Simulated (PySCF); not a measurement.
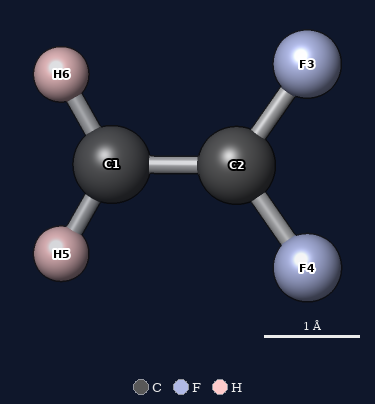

**Figure 1.** The input geometry of run 1 (ball-and-stick view, seen on its broad side; atoms are numbered from 1 in the order of the input). Bond lengths as drawn: C–C 1.32 Å, C–F 1.31 Å and C–H 1.09 Å.

# Two runs on C2H2F2

System: C2H2F2 (Ethene, 1,1-difluoro-), SMILES C=C(F)F.
Method of run 1: TDDFT HF/def2-SVPD, vertical, gas phase, core orbitals frozen in the response (PySCF 2.14.0).

The geometry comes from this level: PBE0-D3(BJ)/def2-SVP. Text and figures count atoms from 1; the logs count them from 0 in places.

**The input, run 1**
```
{"job": {"kind": "uv", "xc": "HF", "basis": "def2-SVPD", "ip": true}, "charge": 0, "multiplicity": 1}
C      0.739325    -0.038446    -0.085812
C     -0.576858     0.002528     0.048003
F     -1.355620    -1.047900     0.134049
F     -1.292905     1.098380     0.113876
H      1.303426     0.890029    -0.149165
H      1.245752    -1.000610    -0.130231
```

The first line tells a small driver script what to run in PySCF; the rest is the geometry in Å.

Command:
```bash
OMP_NUM_THREADS=1 python <driver script> task.json out
```

Hardware: 1 CPU thread, shared host.

**Output (run 1)**
```
final grid: 56368 points
cycle   1  E = -275.4370104647  dE =  7.217e-01  |g| = 6.744e-01  |ddm| = 2.842e+00
cycle   2  E = -275.5128421127  dE = -7.583e-02  |g| = 3.700e-01  |ddm| = 9.787e-01
cycle   3  E = -275.5375239542  dE = -2.468e-02  |g| = 5.303e-02  |ddm| = 4.114e-01
cycle   4  E = -275.5385690353  dE = -1.045e-03  |g| = 1.506e-02  |ddm| = 9.675e-02
cycle   5  E = -275.5386621142  dE = -9.308e-05  |g| = 5.162e-03  |ddm| = 2.842e-02
cycle   6  E = -275.5386768719  dE = -1.476e-05  |g| = 1.586e-03  |ddm| = 1.403e-02
cycle   7  E = -275.5386787216  dE = -1.850e-06  |g| = 7.532e-04  |ddm| = 4.183e-03
cycle   8  E = -275.5386789904  dE = -2.688e-07  |g| = 1.533e-04  |ddm| = 2.007e-03
cycle   9  E = -275.5386790065  dE = -1.607e-08  |g| = 4.132e-05  |ddm| = 4.732e-04
cycle  10  E = -275.5386790076  dE = -1.071e-09  |g| = 9.285e-06  |ddm| = 1.263e-04
cycle  11  E = -275.5386790076  dE = -5.480e-11  |g| = 1.357e-06  |ddm| = 2.860e-05
converged SCF energy = -275.5386790076

Static polarisability (au): isotropic 26.388, principal 20.218 24.196 34.748

Singlet excitations
state   eV       nm        f      main configurations
  1   7.9377    156.2   0.07249   H->L 0.92
  2   8.2234    150.8   0.43882   H->L+2 0.93
  3   9.1529    135.5   0.00000   H->L+4 0.68, H->L+16 0.12, H->L+13 0.09
  4   9.2134    134.6   0.00003   H->L+1 0.90
  5  10.5485    117.5   0.00000   H->L+3 0.75, H->L+4 0.09
  6  10.6563    116.3   0.02397   H->L+5 0.56, H->L+7 0.20, H->L+9 0.14
  7  10.9169    113.6   0.01211   H->L+6 0.92
  8  11.5381    107.5   0.11087   H->L+7 0.49, H->L+5 0.27
  9  11.9151    104.1   0.00000   H-1->L+2 0.85
 10  12.0238    103.1   0.04375   H->L+8 0.82, H->L+11 0.15

Triplet excitations (Tamm-Dancoff, eV): 4.0843 7.4666 8.7208 8.9847
Vertical ionisation energy (delta-SCF) = 9.4525 eV
```

Run 2 used a changed input.

**The two runs side by side**

```tsv
quantity	run 1	run 2
outcome	converged	converged
total energy (hartree)	−275.538679	−276.593258
HOMO (eV)	−10.74	−7.82
LUMO (eV)	2.56	0.32
dipole moment (D)	1.51	1.26
lowest excitation (eV)	7.94	7.21
SCF iterations	11	14
strongest computed line (eV)	8.22	7.94
basis functions	102	102
wall time (shared host)	1.6 s	7 s
```

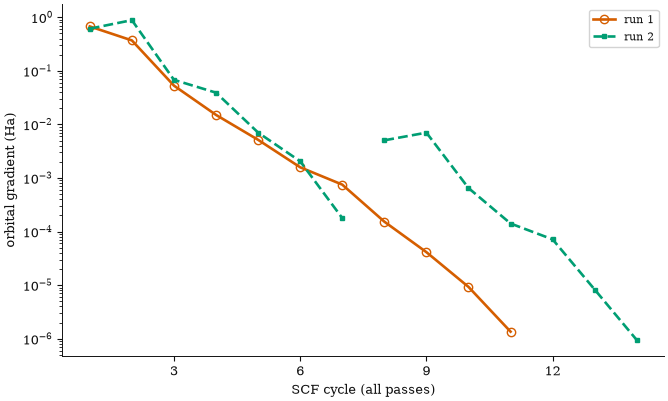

**Figure 2.** Convergence of the two runs: orbital gradient against the SCF cycle. A break in a curve parts two SCF passes (coarse and final grid). Run 1 takes 11 cycles in all, and run 2 takes 14.

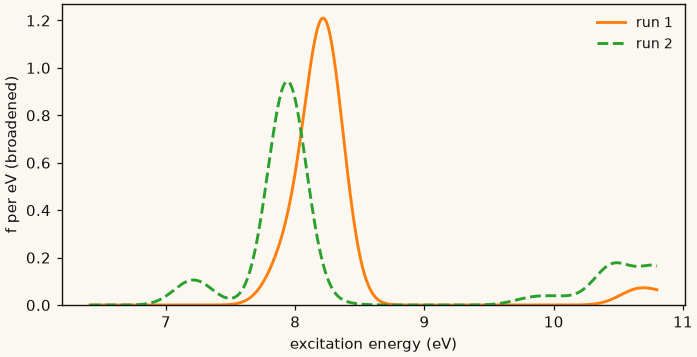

**Figure 3.** Absorption of the two runs from their computed states, each broadened by a Gaussian of 0.35 eV full width; the range ends where the shorter list of states ends.

Which change of the input explains these differences?

The change (lines with − go, lines with + come):
```diff
-"xc": "HF"
+"xc": "PBE0"
```

The total energies belong to different methods, so their difference says nothing on which is more stable or more accurate. The HOMO goes from −10.74 to −7.82 eV. The LUMO goes from 2.56 to 0.32 eV. The dipole moment goes from 1.51 to 1.26 D. The lowest excitation goes from 7.94 to 7.21 eV. The strongest computed line goes from 8.22 to 7.94 eV (the strongest in each run, whichever transition that is). The method changes from HF to PBE0. The SCF takes 14 iterations against 11.

**Output (run 2)**
```
coarse grid: 5584 points
cycle   1  E = -276.4832682725  dE =  5.675e-01  |g| = 6.125e-01  |ddm| = 2.961e+00
cycle   2  E = -276.4004527576  dE =  8.282e-02  |g| = 8.841e-01  |ddm| = 1.204e+00
cycle   3  E = -276.5549439346  dE = -1.545e-01  |g| = 6.793e-02  |ddm| = 7.685e-01
cycle   4  E = -276.5558848126  dE = -9.409e-04  |g| = 3.917e-02  |ddm| = 1.113e-01
cycle   5  E = -276.5561888280  dE = -3.040e-04  |g| = 7.046e-03  |ddm| = 3.376e-02
cycle   6  E = -276.5561991945  dE = -1.037e-05  |g| = 2.052e-03  |ddm| = 8.955e-03
cycle   7  E = -276.5562002203  dE = -1.026e-06  |g| = 1.788e-04  |ddm| = 1.993e-03
final grid: 56368 points
cycle   8  E = -276.5932529164  dE = -1.590e-05  |g| = 5.052e-03  |ddm| = 3.888e-02
cycle   9  E = -276.5932489132  dE =  4.003e-06  |g| = 7.024e-03  |ddm| = 9.758e-03
cycle  10  E = -276.5932581025  dE = -9.189e-06  |g| = 6.503e-04  |ddm| = 5.416e-03
cycle  11  E = -276.5932581943  dE = -9.179e-08  |g| = 1.415e-04  |ddm| = 7.561e-04
cycle  12  E = -276.5932581977  dE = -3.356e-09  |g| = 7.156e-05  |ddm| = 1.867e-04
cycle  13  E = -276.5932581989  dE = -1.257e-09  |g| = 8.271e-06  |ddm| = 7.574e-05
cycle  14  E = -276.5932581989  dE = -1.575e-11  |g| = 9.456e-07  |ddm| = 1.075e-05
converged SCF energy = -276.5932581989

Static polarisability (au): isotropic 27.670, principal 20.876 26.342 35.792

Singlet excitations
state   eV       nm        f      main configurations
  1   7.2122    171.9   0.03934   H->L+1 0.99
  2   7.9386    156.2   0.35121   H->L 0.95
  3   8.3138    149.1   0.00315   H->L+2 0.99
  4   8.5197    145.5   0.00000   H->L+3 0.98
  5   9.5026    130.5   0.00000   H->L+4 0.98
  6   9.8336    126.1   0.01044   H->L+6 0.95
  7  10.0682    123.1   0.00944   H->L+5 0.98
  8  10.1989    121.6   0.00000   H-1->L 0.99
  9  10.4565    118.6   0.06123   H->L+7 0.76, H-2->L 0.19
 10  10.7985    114.8   0.05701   H-2->L 0.79, H->L+7 0.20

Triplet excitations (Tamm-Dancoff, eV): 4.6322 6.9340 8.1400 8.1533
Vertical ionisation energy (delta-SCF) = 10.4545 eV
```

Hardware used for the timed runs behind this: one thread of Arm Neoverse V1. The machines were shared with other jobs.
